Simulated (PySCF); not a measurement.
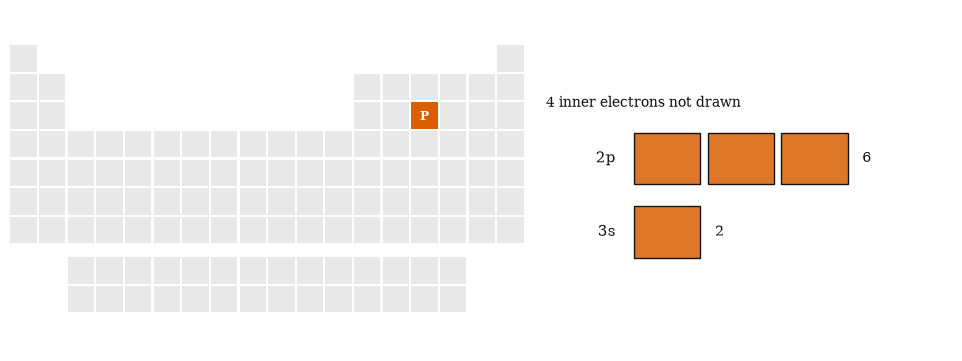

Fig. 1: Left, the place of phosphorus in the periodic table; right, the outer shells of the nominal configuration: a box for each of the 2l + 1 orbitals, shaded by the share of the shell that is filled, with the electron count at the right.

# P³⁺: atomic calculation

P³⁺, configuration 1s2 2s2 2p6 3s2, multiplicity 1. Computed at this level: unrestricted PBE0, aug-cc-pVDZ-DK, spin-free X2C-1e, Gaussian nucleus (PySCF).

### Input file
```python
from pyscf import gto, scf, dft, mp, cc
import basis_set_exchange as bse
mol = gto.M(atom="P 0 0 0", charge=3, spin=0, symmetry="D2h",
            basis=gto.basis.parse(bse.get_basis("aug-cc-pVDZ-DK", elements=["P"], fmt="nwchem")),
            nucmod="G")
mf = dft.UKS(mol, xc="PBE0").sfx2c1e()
mf.irrep_nelec = {'Ag': (3, 3), 'B1u': (1, 1), 'B2u': (1, 1), 'B3u': (1, 1)}
mf.kernel()
```

The script is an equivalent of what the driver set up; the driver started from orbitals of its own, so the log can be shorter than this script's would be, and it computed the properties (radii, ⟨L²⟩, response) afterwards. It held the occupations shell by shell, which the script's counts by irreducible representation don't always enforce.

Hardware: 1 CPU thread, shared host.

### Log (extracts)
```
damping factor = 0
level_shift factor = 0
DIIS = <class 'pyscf.scf.diis.CDIIS'>
diis_start_cycle = 1
diis_space = 10
diis_damp = 0
SCF conv_tol = 1e-09
SCF conv_tol_grad = None
number electrons alpha = 6  beta = 6
XC functionals = PBE0
    C. Adamo and V. Barone.,  J. Chem. Phys. 110, 6158 (1999)
    M. Ernzerhof and G. E. Scuseria.,  J. Chem. Phys. 110, 5029 (1999)
cycle= 1 E= -339.726792639163  delta_E= -0.00104  |g|= 0.00479  |ddm|= 0.299
cycle= 2 E= -339.726798074007  delta_E= -5.43e-06  |g|= 0.000619  |ddm|= 0.0262
cycle= 3 E= -339.726798139408  delta_E= -6.54e-08  |g|= 9.05e-06  |ddm|= 0.000973
cycle= 4 E= -339.726798139439  delta_E= -3.1e-11  |g|= 4.08e-08  |ddm|= 6.41e-05
converged SCF energy = -339.726798139439  <S^2> = -7.1054274e-15  2S+1 = 1
```

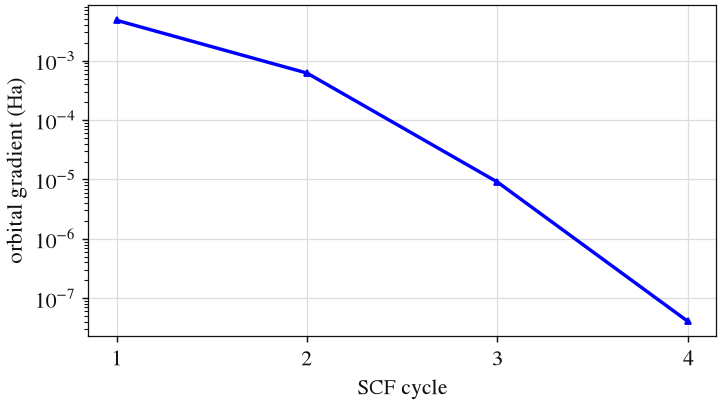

Fig. 2: Convergence: orbital gradient against the SCF cycle. The residual falls at every step. It goes from 0.0048 to 4.1×10⁻⁸ in 4 steps.

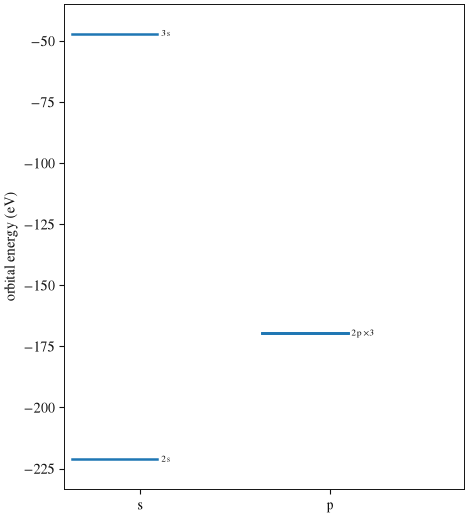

Fig. 3: Orbital energies of the mean field, from the top down to −221.3 eV, by angular momentum; ×n counts the orbitals under one label. The highest filled orbital is 3s at −47.0 eV, the lowest empty one p at −34.0 eV.

### Results in brief

| quantity | value |
| --- | --- |
| outcome | converged |
| total energy | −339.726798 hartree |
| SCF iterations | 4 |
